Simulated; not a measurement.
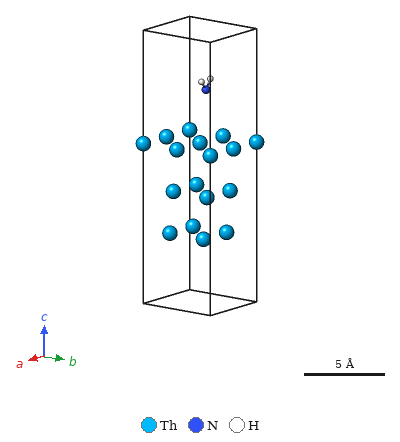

*The input geometry (ball-and-stick view of the cell of the calculation, with the vacuum cut short, seen slightly off an axis). An atom can appear more than once, as a periodic image.*

Molecular dynamics of Th$_{12}$H$_{2}$N

Th$_{12}$H$_{2}$N (slab, 15 atoms in the cell), set up with DFT PBEsol, scalar-relativistic, plane waves, PAW.

One setting was made poor on purpose. The input holds or restrains some coordinates. It belongs to a series of runs on one base structure; here: an input spoilt on purpose.

Input file
```yaml
crystal:
  lattice:
    - [7.184205, 0.0, 0.0]
    - [3.592102, 6.221704, 0.0]
    - [0.0, 0.0, 18.865879]
  atoms:
    - { symbol: Th, position: [0.1666667, 0.1666667, 0.0530057] }
    - { symbol: Th, position: [0.6666667, 0.1666667, 0.0530057] }
    - { symbol: Th, position: [0.1666667, 0.6666667, 0.0530057] }
    - { symbol: Th, position: [0.6666667, 0.6666667, 0.0530057] }
    - { symbol: Th, position: [-0.1666667, 0.3333333, 0.2084684] }
    - { symbol: Th, position: [0.3333333, 0.3333333, 0.2084684] }
    - { symbol: Th, position: [-0.1666667, 0.8333333, 0.2084684] }
    - { symbol: Th, position: [0.3333333, 0.8333333, 0.2084684] }
    - { symbol: Th, position: [0.0, 0.0, 0.363931] }
    - { symbol: Th, position: [0.5, 0.0, 0.363931] }
    - { symbol: Th, position: [0.0, 0.5, 0.363931] }
    - { symbol: Th, position: [0.5, 0.5, 0.363931] }
    - { symbol: "N", position: [0.846705, 0.8275489, 0.5727224] }
    - { symbol: H, position: [0.7392875, 0.820052, 0.6045259] }
    - { symbol: H, position: [0.9541226, 0.8350458, 0.6045259] }
basis:
  ecutwfc: 420.0
kpoints:
  mp_grid: { grid: [2, 2, 1] }
hamiltonian:
  xc: pbesol
scf:
  occupations: { method: fermi_dirac, width: 0.15 }
  lower_state_search: "off"
  max_iter: 72
md:
  timestep: 0.75
  n_steps: 25
  ensemble: nvt_langevin
  initial_velocities: zero
  seed: 867124
  initial_site_velocities:
    - { site: 12, velocity: [0.007054, 0.0, -0.008407] }
    - { site: 13, velocity: [0.007054, 0.0, -0.008407] }
    - { site: 14, velocity: [0.007054, 0.0, -0.008407] }
  constraints: [{ sites: [0, 1, 2, 3] }]
  temperature_schedule: [{ n_steps: 500, end_temperature: 100.0 }]
```

Machine: 2 threads of Intel Xeon (Sapphire Rapids), 16 GiB of memory available, shared host.

Launch command:
```bash
dft run input.yaml --threads 2 --pin off --max-ram 5120MiB --backend cpu --events-out ev --progress --plain --runs-dir out
```

Output
```
Error: 2 input errors — fix all and re-run
  1. invalid value for `md.temperature`: is required — the nvt_* ensembles, npt_langevin and the maxwell_boltzmann velocity draw need a target temperature in K
  2. invalid value for `md.initial_site_velocities`: a typed velocity only applies to ensemble: nve — a thermostat acts on every atom and takes it away within about 1/md.friction (nvt_langevin, npt_langevin) or a few md.nose_hoover.tau (nvt_nose_hoover); run nve, or drop the list
```

What the run reported

| quantity | value |
| --- | --- |
| outcome | refused by the program |

The program refused the input: “2 input errors — fix all and re-run 1. invalid value for `md.temperature`: is required — the nvt_* ensembles, npt_langevin and the maxwell_boltzmann velocity draw need a target temperature in K 2 …” A deliberately poor setting: bad input.

Cost: the PBEsol dynamics run behind this (15 atoms in its input) lasted 0.03 s of wall time on 2 threads of Intel Xeon Platinum 8488C (Sapphire Rapids). The machine was shared, so the time is rough. The program was a development build.
